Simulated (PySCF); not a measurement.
# NMR shielding calculation of CH$_{5}$BF$_{2}$Si

System: CH$_{5}$BF$_{2}$Si, SMILES C[SiH2]B(F)F.
Method: GIAO OLYP/pcSseg-1 NMR shielding, non-relativistic, gas phase (PySCF 2.14.0).

The geometry comes from this level: GFN2-xTB. It belongs to a series of runs on one base structure; here: OLYP/pcSseg-1; conv 1e-11; damp 0.2. Figures and captions count atoms from 1; the log counts them from 0 in places.

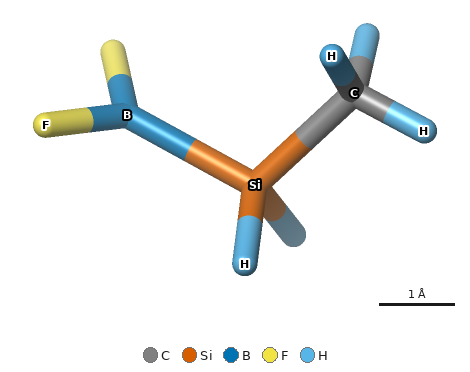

Figure 1. The input geometry (stick view, seen at a tilt). Bond lengths as drawn: B–F 1.32 Å, B–Si 1.99 Å, C–H 1.09 Å, C–Si 1.91 Å and H–Si 1.47 Å.

Results in brief

| quantity | value |
| --- | --- |
| outcome | converged |
| total energy | −555.139478 hartree |
| HOMO | −7.56 eV |
| LUMO | −1.85 eV |
| dipole moment | 1.33 D |
| isotropic shielding, C | 193.2 ppm |
| isotropic shielding, Si | 436.6 ppm |
| isotropic shielding, B | 70.1 ppm |
| isotropic shielding, F | 175.7 to 182.6 ppm |
| isotropic shielding, H | 28.0 to 31.6 ppm |
| hardware | 1 CPU thread, shared host |
| wall time | 14 s |
| peak memory | 0.5 GiB |

Notes

Settings noted for this run: OLYP/pcSseg-1; conv 1e-11; damp 0.2.

The input
```
{"job": {"kind": "nmr", "xc": "OLYP", "basis": "pcSseg-1", "pop": true, "scf": {"conv": 1e-11, "damp": 0.2}}, "charge": 0, "multiplicity": 1}
C     -1.387745    -0.509295     0.007482
Si     0.049093     0.713513    -0.264329
B      1.772810    -0.105777     0.284093
F      2.354663    -1.101900    -0.361841
F      2.479448     0.268787     1.336490
H     -2.332290    -0.074960    -0.303504
H     -1.482776    -0.789415     1.053520
H     -1.240211    -1.420858    -0.565639
H     -0.250581     1.945097     0.481731
H      0.046472     1.079463    -1.690530
```

The first line tells a small driver script what to run in PySCF; the rest is the geometry in Å.

Command:
```bash
OMP_NUM_THREADS=1 python <driver script> task.json out
```

Output
```
damping 0.20 in the first 6 cycles
final grid: 84416 points
cycle   1  E = -555.0334313760  dE =  2.672e-01  |g| = 7.558e-01  |ddm| = 2.765e+00
cycle   2  E = -554.9786883959  dE =  5.474e-02  |g| = 9.530e-01  |ddm| = 1.067e+00
cycle   3  E = -554.9138398785  dE =  6.485e-02  |g| = 1.152e+00  |ddm| = 1.210e+00
cycle   4  E = -554.7380626941  dE =  1.758e-01  |g| = 1.512e+00  |ddm| = 1.559e+00
cycle   5  E = -554.6131343803  dE =  1.249e-01  |g| = 1.793e+00  |ddm| = 1.845e+00
cycle   6  E = -552.6474391787  dE =  1.966e+00  |g| = 3.680e+00  |ddm| = 3.748e+00
cycle   7  E = -550.4728924847  dE =  2.175e+00  |g| = 5.244e+00  |ddm| = 6.735e+00
cycle   8  E = -555.0471719805  dE = -4.574e+00  |g| = 7.062e-01  |ddm| = 6.188e+00
cycle   9  E = -555.1031991013  dE = -5.603e-02  |g| = 3.879e-01  |ddm| = 6.014e-01
cycle  10  E = -555.1383020758  dE = -3.510e-02  |g| = 6.808e-02  |ddm| = 3.448e-01
cycle  11  E = -555.1392314974  dE = -9.294e-04  |g| = 3.561e-02  |ddm| = 9.038e-02
cycle  12  E = -555.1394432540  dE = -2.118e-04  |g| = 1.370e-02  |ddm| = 3.049e-02
cycle  13  E = -555.1394761011  dE = -3.285e-05  |g| = 2.912e-03  |ddm| = 1.107e-02
cycle  14  E = -555.1394776556  dE = -1.554e-06  |g| = 4.371e-04  |ddm| = 2.311e-03
cycle  15  E = -555.1394776909  dE = -3.534e-08  |g| = 8.875e-05  |ddm| = 5.042e-04
cycle  16  E = -555.1394776936  dE = -2.637e-09  |g| = 2.270e-05  |ddm| = 1.608e-04
cycle  17  E = -555.1394776937  dE = -1.378e-10  |g| = 7.059e-06  |ddm| = 4.235e-05
cycle  18  E = -555.1394776937  dE = -1.887e-11  |g| = 7.865e-07  |ddm| = 1.098e-05
cycle  19  E = -555.1394776937  dE =  6.821e-13  |g| = 1.204e-07  |ddm| = 1.238e-06
converged SCF energy = -555.1394776937

GIAO shielding tensors (ppm)
atom      isotropic    diamagn.    paramagn.     s11        s22        s33       span
  0 C      193.215     250.502     -57.286    189.197    193.495    196.954      7.756
  1 Si     436.626     881.643    -445.017    411.490    434.148    464.241     52.751
  2 B       70.080     195.996    -125.917     44.606     81.386     84.247     39.641
  3 F      182.620     469.220    -286.600    -31.643    246.306    333.198    364.841
  4 F      175.654     468.127    -292.473    -39.842    243.420    323.384    363.226
  5 H       31.370      29.721       1.649     26.883     28.361     38.866     11.983
  6 H       31.577      30.832       0.745     27.184     29.095     38.451     11.266
  7 H       31.568      30.882       0.685     27.054     29.128     38.521     11.467
  8 H       28.094      29.673      -1.579     24.946     26.172     33.164      8.218
  9 H       27.981      29.489      -1.508     25.188     25.873     32.882      7.694
```

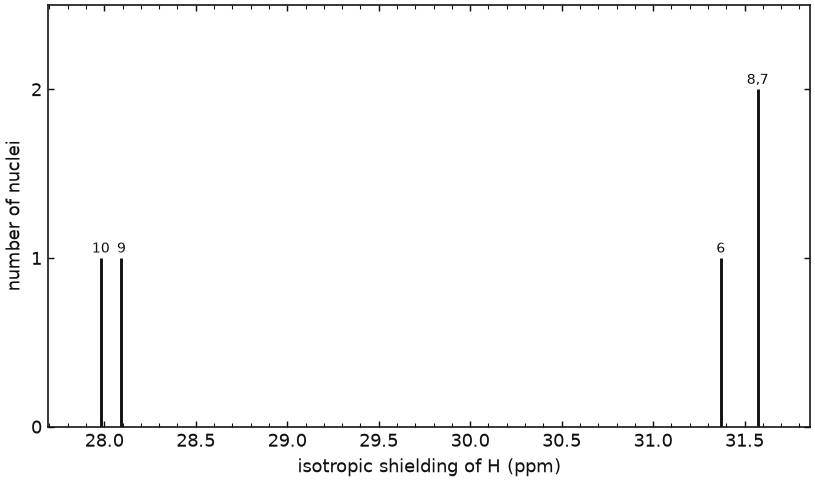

Figure 2. Isotropic shieldings of the hydrogen nuclei in this fixed geometry, labelled by atom number; shielding grows to the right, so chemical shift grows to the left. The least shielded is H10 (28.0 ppm), the most shielded H7 (31.6 ppm).

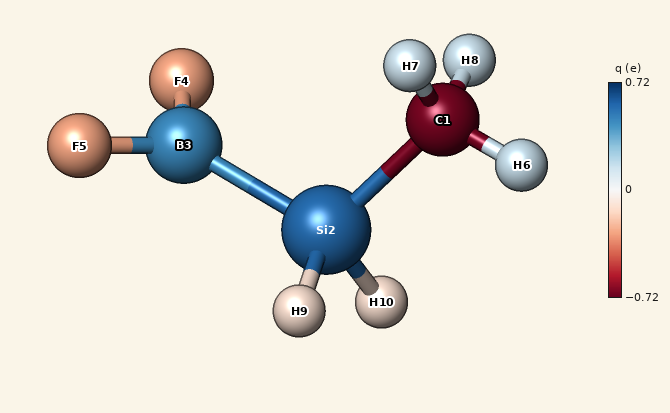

Figure 3. IAO charges, as the colour of each atom (ball-and-stick view, seen at a tilt; atoms are numbered from 1 in the order of the input). By element: C −0.68, Si +0.55, B +0.46, F −0.29 and H −0.11 to +0.16 e.

Hardware used: one thread of Arm Neoverse V1. The machine was shared with other jobs.
